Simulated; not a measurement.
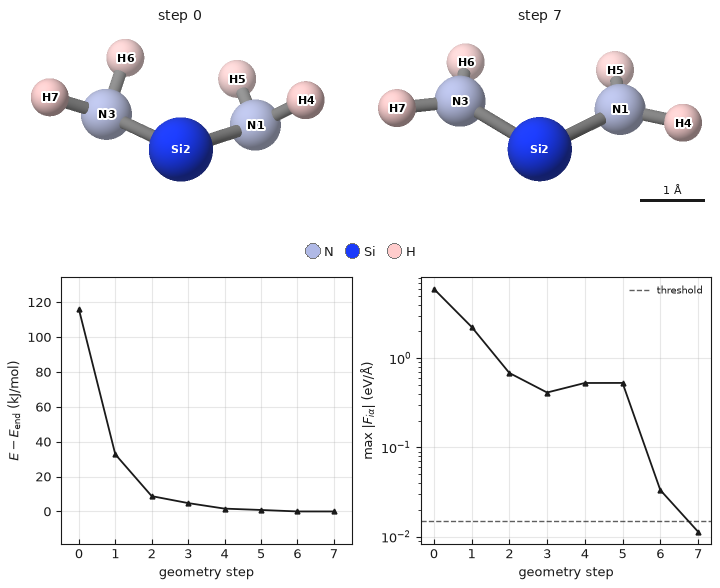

First and last geometry of a relaxation of SiN$_{2}$H$_{4}$, with the history of the run. A ball-and-stick model, seen from a free direction.

The run was meant to prepare an end point of a later path (inversion) calculation, from a guessed geometry; whether the relaxed structure still is that end point isn't judged here.

Level of theory: RKS PBE0-D4/STO-3G.

The input:
```yaml
crystal:
  periodic: [false, false, false]
  atoms:
    - { symbol: "N", position_ang: [-0.9757, 0.4178, -0.5039] }
    - { symbol: Si, position_ang: [-0.197, -1.0088, -0.4107] }
    - { symbol: "N", position_ang: [0.9983, -0.3536, 0.5437] }
    - { symbol: H, position_ang: [-1.33575, 0.6029, -1.40644] }
    - { symbol: H, position_ang: [-0.35094, 1.19678, -0.35192] }
    - { symbol: H, position_ang: [1.2706, 0.5764, 0.1783] }
    - { symbol: H, position_ang: [1.9094, -0.9054, 0.4913] }
basis:
  gaussian: { orbitals: STO-3G }
hamiltonian:
  xc: pbe0
  dispersion: d4
relax:
  f_tol: 0.015
  max_steps: 40
```

Command:
```bash
dft run input.yaml --threads 1 --pin off --max-ram 2048MiB --backend cpu --events-out ev --progress --plain --runs-dir out
```

Did the run converge, and what did it change?

It converged. After 7 geometry steps the energy has fallen by 116.0 kJ/mol. The largest force component goes from 6 to 0.011 eV/Å. The atom that moves furthest after the best rigid fit is H4 (0.47 Å). Largest moves by element: H 0.47 Å, N 0.31 Å, Si 0.06 Å. Some distances before and after: N1–Si2 1.628 → 1.720 Å, Si2–N3 1.664 → 1.720 Å, N1–H4 0.989 → 1.033 Å, N3–H7 1.066 → 1.033 Å. Bond angles that change, for instance: Si2–N3–H6 109.9° → 127.6°, Si2–N1–H5 111.8° → 127.6°, Si2–N3–H7 112.4° → 122.6°. The run took 8.1 s on 1 thread of Intel(R) Xeon(R) Processor @ 2.70GHz, with other jobs on the host, peak memory 0.11 GiB.

Limits of the set-up: STO-3G is a minimal basis, so the numbers are rough.
